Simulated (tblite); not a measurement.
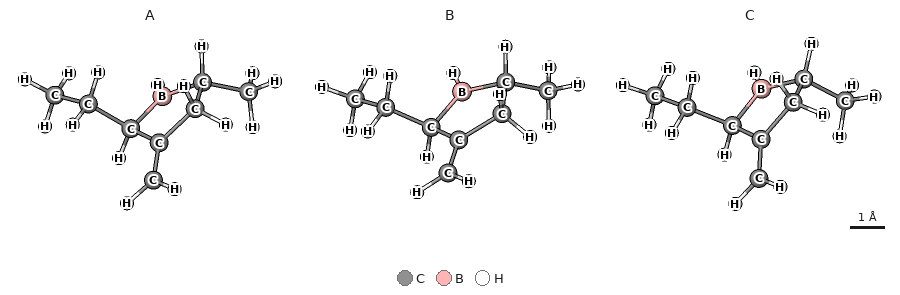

3 geometries from one relaxation of C₈H₁₅B, in shuffled order. A ball-and-stick model, seen from a free direction.

These are results of GFN2-xTB geometry optimisation, gas phase (tblite 0.8.0), not measurements. 

Question: Put them in the order of the run, from the start to the converged end.

Answer: B, A, C. They are steps 0, 88, 163, at +0.260 eV, +0.022 eV relative to the last. An H atom moves most after the best rigid fit: 0.88 Å. By element the largest moves are H 0.88 Å, C 0.48 Å, B 0.13 Å. Among the contacts that change: C–H 1.115 → 1.088 Å, C–C 1.523 → 1.503 Å, C–C 1.521 → 1.539 Å, C–H 1.096 → 1.078 Å. Bond angles that change, for instance: C–C–C 115.7° → 109.5°, B–C–H 109.2° → 115.3°, C–C–H 111.4° → 106.2°. Groups turn about C–C by about 30°, C–C by about 30°, C–C by about 20°. The energy falls by 0.260 eV in 163 geometry steps. The run took 2.2 s on 1 thread of Arm Neoverse N1, with other jobs on the host.
